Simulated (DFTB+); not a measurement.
## Energy and gradient calculation of C₂H₈ClNSi

C₂H₈ClNSi, computed with GFN2-xTB, R-SCC, dispersion built in (DFTB+ 25.1).

The geometry: force field.

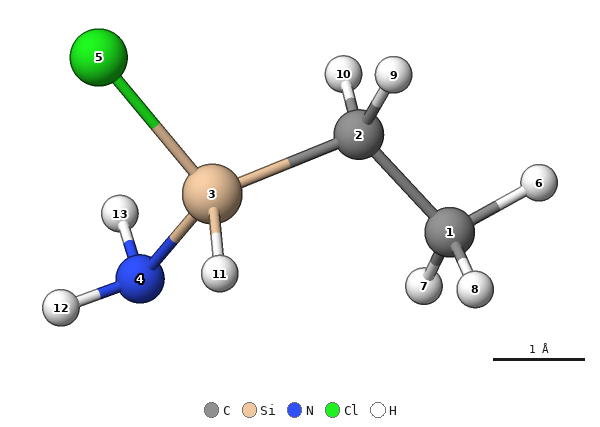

**Figure 1.** The structure as given in the input (ball-and-stick view, seen at a tilt; atoms are numbered from 1 in the order of the input).

**Input (dftb_in.hsd)**
```
Geometry = GenFormat {
  13 C
  C Si N Cl H
     1  1     -0.388200      0.765600     -1.550500
     2  1     -0.601400      0.810000     -0.047900
     3  2      0.597000     -0.206900      0.888800
     4  3      0.579900     -1.851000      0.526600
     5  4      0.279400     -0.033300      2.889100
     6  5     -1.197800      1.465100     -2.024100
     7  5     -0.522900     -0.195200     -1.972400
     8  5      0.585200      1.207800     -1.867400
     9  5     -0.530000      1.867400      0.343800
    10  5     -1.608600      0.471000      0.217100
    11  5      2.015800      0.200800      0.668200
    12  5      1.241100     -2.352200      1.070700
    13  5     -0.429100     -2.183800      0.872900
}
Hamiltonian = xTB {
  Method = "GFN2-xTB"
  Filling = Fermi {
    Temperature [K] = 1000
  }
}
Analysis {
  PrintForces = Yes
}
Options {
  WriteResultsTag = Yes
}
ParserOptions {
  ParserVersion = 14
}
```

Command:
```bash
dftb+ > output.log
```

**Log**
```
|  DFTB+ development version (commit: a23bfb2)

Reading input file 'dftb_in.hsd'
Parser version: 14

--------------------------------------------------------------------------------

Processed input in HSD format written to 'dftb_pin.hsd'

Starting initialization...
--------------------------------------------------------------------------------
OpenMP threads:              1
Chosen random seed:          392755828
Current stacksize:           unlimited
Mode:                        Static calculation
Self consistent charges:     Yes
SCC-tolerance:                 0.100000E-04
Max. scc iterations:                    100
Shell resolved Hubbard:      Yes
Spin polarisation:           No
Nr. of up electrons:            16.000000
Nr. of down electrons:          16.000000
Periodic boundaries:         No
Electronic solver:           Relatively robust
Mixer:                       Broyden mixer
Mixing parameter:                  0.200000
Nr. of chrg. vec. in memory:            100
Max. SCC-cycles:                        100
tblite library version:      0.3.0
-> parametrization:          GFN2-xTB
-> repulsion:                Yes
-> dispersion:               Yes
-> halogen bonding:          No
-> electrostatics:           Yes
   -> isotropic:             Yes
   -> anisotropic:           Yes
   -> third-order:           Yes
Electronic temperature:              0.316682E-02 H      0.861734E-01 eV
Initial charges:             Set automatically (system chrg:   0.000E+00)
Included shells:             C:  s, p
                            Si:  s, p, d
                             N:  s, p
                            Cl:  s, p, d
                             H:  s
Extra options:
                             Mulliken analysis
                             Force calculation
Force type                   original

--------------------------------------------------------------------------------

***  Geometry step: 0

 iSCC Total electronic   Diff electronic      SCC error
    1   -0.17513779E+02    0.00000000E+00    0.13675462E+01
    2   -0.17723304E+02   -0.17513779E+02    0.81686701E+00
    3   -0.17753214E+02   -0.20952571E+00    0.37003135E+00
    4   -0.17757088E+02   -0.29910016E-01    0.24606652E+00
    5   -0.17743050E+02   -0.38740313E-02    0.29868347E+00
    6   -0.17755269E+02    0.14038482E-01    0.13267038E+00
    7   -0.17758015E+02   -0.12219040E-01    0.37012091E-01
    8   -0.17758446E+02   -0.27463647E-02    0.17557164E-01
    9   -0.17758651E+02   -0.43088094E-03    0.15667069E-01
   10   -0.17758825E+02   -0.20511500E-03    0.77841780E-02
   11   -0.17758883E+02   -0.17369573E-03    0.65396428E-02
   12   -0.17758842E+02   -0.57725634E-04    0.39362016E-02
   13   -0.17758824E+02    0.40231244E-04    0.43480149E-02
   14   -0.17758827E+02    0.18211751E-04    0.25760564E-02
   15   -0.17758833E+02   -0.28361787E-05    0.44287864E-03
   16   -0.17758836E+02   -0.54654125E-05    0.21057581E-03
   17   -0.17758837E+02   -0.32274176E-05    0.18044984E-03
   18   -0.17758834E+02   -0.77255469E-06    0.42592354E-04
   19   -0.17758834E+02    0.26576196E-05    0.32196885E-04
   20   -0.17758834E+02    0.23161145E-06    0.26637191E-04
   21   -0.17758834E+02   -0.72373730E-07    0.43979969E-05

Total Energy:                      -17.5954620135 H         -478.7969 eV
Extrapolated to 0K:                -17.5954620135 H         -478.7969 eV
Total Mermin free energy:          -17.5954620135 H         -478.7969 eV
Force related energy:              -17.5954620135 H         -478.7969 eV

--------------------------------------------------------------------------------
--------------------------------------------------------------------------------
SCC                                    +       0.03 ( 84.5%)       0.05 ( 88.7%)
--------------------------------------------------------------------------------
Missing                                +       0.01 ( 15.5%)       0.01 ( 11.3%)
Total                                  =       0.03 (100.0%)       0.05 (100.0%)
--------------------------------------------------------------------------------
```

**File detailed.out**
```
Fermi distribution function

Calculation with static geometry

********************************************************************************
 iSCC Total electronic   Diff electronic      SCC error
   21   -0.17758834E+02   -0.72373730E-07    0.43979969E-05
********************************************************************************

 Total charge:    -0.00000000

 Atomic gross charges (e)
 Atom           Charge
    1      -0.09679383
    2      -0.14213078
    3       0.54042153
    4      -0.40213316
    5      -0.30900797
    6       0.01768758
    7       0.04403899
    8       0.02782636
    9       0.02426972
   10       0.03484121
   11      -0.07543098
   12       0.17186446
   13       0.16454687

Nr. of electrons (up):     32.00000000
Atom populations (up)
 Atom       Population
    1       4.09679383
    2       4.14213078
    3       3.45957847
    4       5.40213316
    5       7.30900797
    6       0.98231242
    7       0.95596101
    8       0.97217364
    9       0.97573028
   10       0.96515879
   11       1.07543098
   12       0.82813554
   13       0.83545313

l-shell populations (up)
 Atom Sh.   l       Population
    1   1   0       1.05015567
    1   2   1       3.04663816
    2   1   0       1.05416327
    2   2   1       3.08796751
    3   1   0       1.33087697
    3   2   1       1.74514057
    3   3   2       0.38356093
    4   1   0       1.38298115
    4   2   1       4.01915201
    5   1   0       1.97027987
    5   2   1       5.33629529
    5   3   2       0.00243282
    6   1   0       0.98231242
    7   1   0       0.95596101
    8   1   0       0.97217364
    9   1   0       0.97573028
   10   1   0       0.96515879
   11   1   0       1.07543098
   12   1   0       0.82813554
   13   1   0       0.83545313

Orbital populations (up)
 Atom Sh.   l   m       Population  Label
    1   1   0   0       1.05015567  s
    1   2   1  -1       1.03585372  p_y
    1   2   1   0       0.98146929  p_z
    1   2   1   1       1.02931514  p_x
    2   1   0   0       1.05416327  s
    2   2   1  -1       1.03957336  p_y
    2   2   1   0       0.99079632  p_z
    2   2   1   1       1.05759783  p_x
    3   1   0   0       1.33087697  s
    3   2   1  -1       0.61499996  p_y
    3   2   1   0       0.46546943  p_z
    3   2   1   1       0.66467117  p_x
    3   3   2  -2       0.03317121  d_xy
    3   3   2  -1       0.07242860  d_yz
    3   3   2   0       0.14133373  d_z2
    3   3   2   1       0.08355853  d_xz
    3   3   2   2       0.05306886  d_x2-y2
    4   1   0   0       1.38298115  s
    4   2   1  -1       1.27489852  p_y
    4   2   1   0       1.59361304  p_z
    4   2   1   1       1.15064045  p_x
    5   1   0   0       1.97027987  s
    5   2   1  -1       1.91529609  p_y
    5   2   1   0       1.53198222  p_z
    5   2   1   1       1.88901698  p_x
    5   3   2  -2       0.00217232  d_xy
    5   3   2  -1       0.00027109  d_yz
    5   3   2   0      -0.00038003  d_z2
    5   3   2   1       0.00017878  d_xz
    5   3   2   2       0.00019065  d_x2-y2
    6   1   0   0       0.98231242  s
    7   1   0   0       0.95596101  s
    8   1   0   0       0.97217364  s
    9   1   0   0       0.97573028  s
   10   1   0   0       0.96515879  s
   11   1   0   0       1.07543098  s
   12   1   0   0       0.82813554  s
   13   1   0   0       0.83545313  s

Fermi level:                        -0.2841385204 H           -7.7318 eV
Band energy:                       -17.1155103172 H         -465.7367 eV
TS:                                  0.0000000000 H            0.0000 eV
Band free energy (E-TS):           -17.1155103172 H         -465.7367 eV
Extrapolated E(0K):                -17.1155103172 H         -465.7367 eV
Input / Output electrons (q):     32.0000000000     32.0000000000

Energy H0:                         -17.8037722896 H         -484.4653 eV
Energy SCC:                          0.0449385393 H            1.2228 eV
Total Electronic energy:           -17.7588337502 H         -483.2425 eV
Repulsive energy:                    0.1716841693 H            4.6718 eV
Total energy:                      -17.5954620135 H         -478.7969 eV
Extrapolated to 0:                 -17.5954620135 H         -478.7969 eV
Total Mermin free energy:          -17.5954620135 H         -478.7969 eV
Force related energy:              -17.5954620135 H         -478.7969 eV

Non-constrained calculation

SCC converged

Total Forces
    1     -0.020535880670      0.055367712825     -0.014668934985
    2     -0.012854046760      0.024382946422      0.000895746225
    3      0.043588750860      0.021017307763      0.016457195302
    4     -0.067314060700     -0.032106969404      0.008365631321
    5     -0.002442945067      0.004976103145      0.007286283781
    6      0.024688094955     -0.022600303851      0.010629082258
    7      0.001068477281     -0.016057357439     -0.003493141177
    8     -0.012741407623     -0.010631169308      0.008121380563
    9     -0.002476279962     -0.016976843210     -0.011351878201
   10     -0.001443036180      0.002931073542     -0.005659124956
   11     -0.008284839177      0.000081450679      0.000557535635
   12      0.009867668716     -0.014447882036      0.004565544152
   13      0.048879504328      0.004063930872     -0.021705319917

Maximal derivative component:        0.673141E-01 au

Dipole moment:   -0.25614098   -0.22931807   -0.57716396 au
Dipole moment:   -0.65104549   -0.58286845   -1.46700458 Debye
```

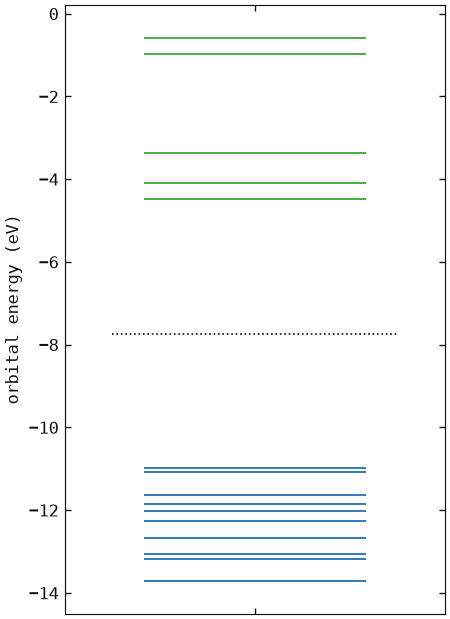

**Figure 2.** Orbital energies near the frontier; the dotted line parts filled from empty levels, and levels within 0.02 eV of each other stand side by side. Highest filled −10.99 eV, lowest empty −4.47 eV, 6.52 eV apart.

**Results in brief**

- outcome: converged
- total energy: −17.595462 hartree
- basis functions: 38
- largest force: 3.859 eV/Å
- HOMO: −10.99 eV
- LUMO: −4.47 eV
- dipole moment: 1.71 D
- hardware: 1 thread of AMD EPYC (Zen 3), 192 GiB of memory available, shared host
- peak memory: 0.071 GiB

**Remarks**

Settings chosen away from the usual ones: electronic_temperature.

Time and hardware: the DFTB+ run behind this (13 atoms in its input) took 0.1 s on one thread of AMD EPYC 7R43 (Zen 3). The machine was shared, so the time is rough.
